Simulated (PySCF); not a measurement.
C13H18Ru (Ru(C5H4Me)(dmpd))

The calculation's input:

```
{"job": {"kind": "uv", "xc": "wB97X-D", "basis": "def2-SVPD", "ip": false, "nstates": 10}, "charge": 0, "multiplicity": 1}
Ru    -0.027997     0.000068     0.118925
C     -0.963245     0.685042     1.945170
C     -2.172368     1.552030     2.063387
C     -0.928975    -0.751480     1.957277
C      0.427751    -1.187070     1.965888
C      1.257603    -0.030443     1.951685
C      0.409612     1.115443     1.935034
H     -2.010768     2.520150     1.568994
H     -2.423830     1.746359     3.119868
H     -3.042911     1.077337     1.589398
H     -1.805895    -1.398724     1.966708
H      0.768556    -2.221543     1.970653
H      2.346674    -0.021153     1.951164
H      0.740269     2.154006     1.931313
C     -1.530427    -0.659601    -1.251901
C     -0.304256    -1.352445    -1.519297
C     -0.228024    -2.852322    -1.423064
C      0.907900    -0.626336    -1.741712
C      1.094101     0.776274    -1.531620
C      2.501755     1.301341    -1.445193
C     -0.026406     1.629359    -1.263751
H     -2.339750    -1.292214    -0.868016
H     -0.494159    -3.311162    -2.390265
H      0.777160    -3.200640    -1.143583
H     -0.944270    -3.226937    -0.677395
H      1.819802    -1.225578    -1.835193
H      2.812115     1.724311    -2.415463
H      3.221528     0.517863    -1.166287
H      2.565012     2.110183    -0.702760
H      0.236834     2.625030    -0.886694
H     -1.889464     0.131285    -1.912057
H     -0.898100     1.643366    -1.919652
```

Launched as:

```sh
OMP_NUM_THREADS=2 python probes_run.py task.json out
```

Geometry: PBE0-D3(BJ)/def2-SVP; core potentials replace the inner electrons of Ru.

These are results of PySCF, wB97X-D/def2-SVPD, SCF density, gas phase, scalar-relativistic core potentials on the heavy atoms, not measurements.

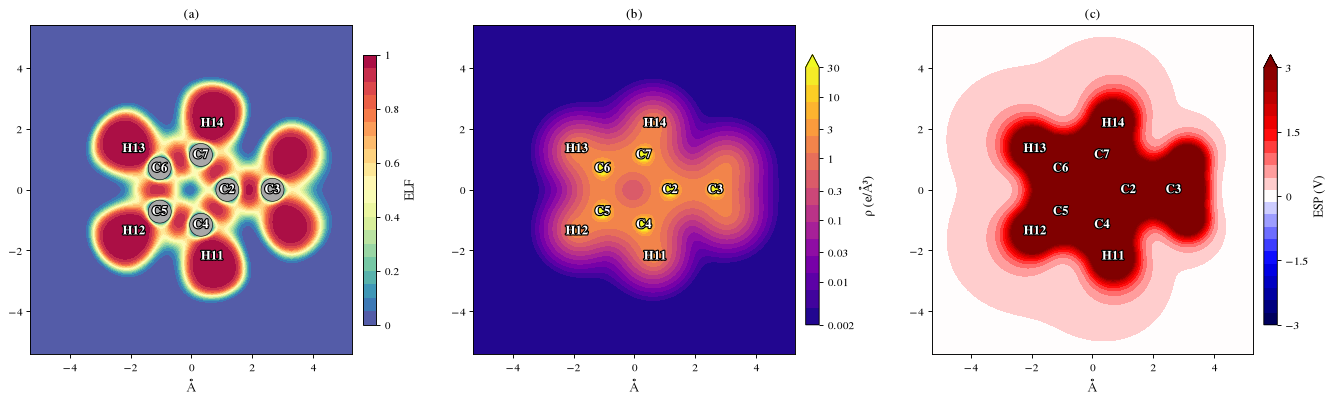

Figure 1. (a) electron localisation function; (b) electron density; (c) molecular electrostatic potential on the plane of atoms C4, C5 and C6. Grey discs cover the atomic cores in the ELF map.

**What do the fields say about this system?**

Atoms in the plane: C and H.
C–C (1.42 Å): ρ at the midpoint is about 2 e/Å³; the ELF peaks at about 0.95 between the atoms (a covalent bond).
C–H (1.09 Å): ρ at the midpoint is about 2 e/Å³; the ELF climbs to about 1 towards the hydrogen, as it does in any bond to H: a covalent bond by its length.
C–C (1.49 Å): ρ is about 1.7 e/Å³ halfway; the ELF peaks at about 0.95 between the atoms (a shared electron pair).
The potential has no marked negative region in this plane.

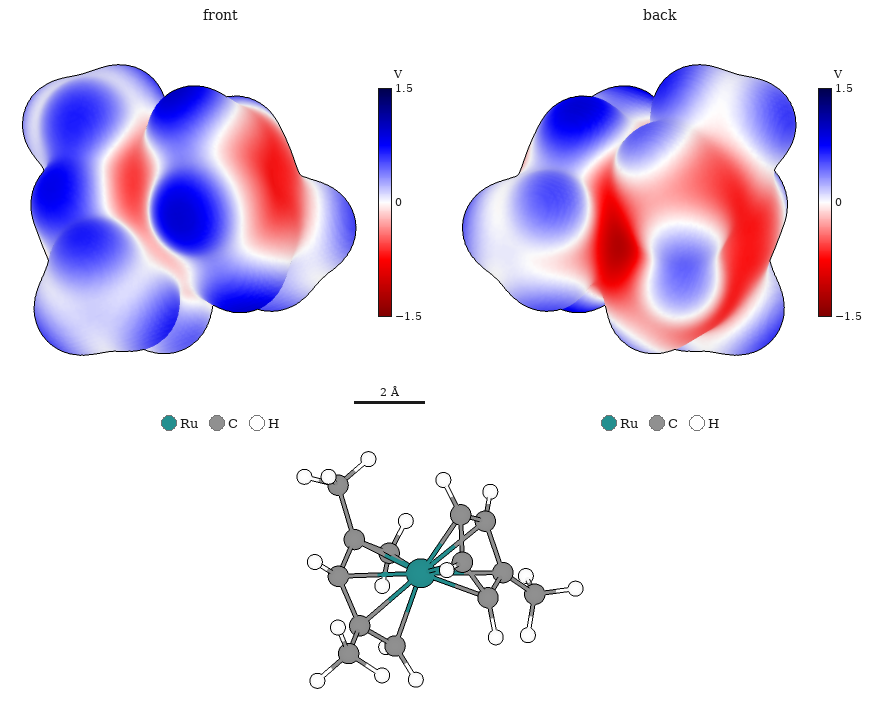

Figure 2. The molecular electrostatic potential painted on the density surface at 0.002 e/bohr³, seen from the front and from behind; red is negative and blue positive. The bare structure is drawn below in the same view.

**Which sites attract a positive test charge, and which a negative one?**

A positive charge is drawn to the negative regions and a negative charge to the positive ones. The most negative region (about −1.0 V) lies over Ru1, C3, C15 and C21, the most positive (about +0.9 V) over H11, H12, H13 and H14.

Timing: the TDDFT wB97X-D/def2-SVPD run behind this (32 atoms in its input) took 2.9 min (wall time) on 2 threads of AMD EPYC 9R45, with a peak memory of 4 GiB. The host was shared with other jobs, which can slow a run.
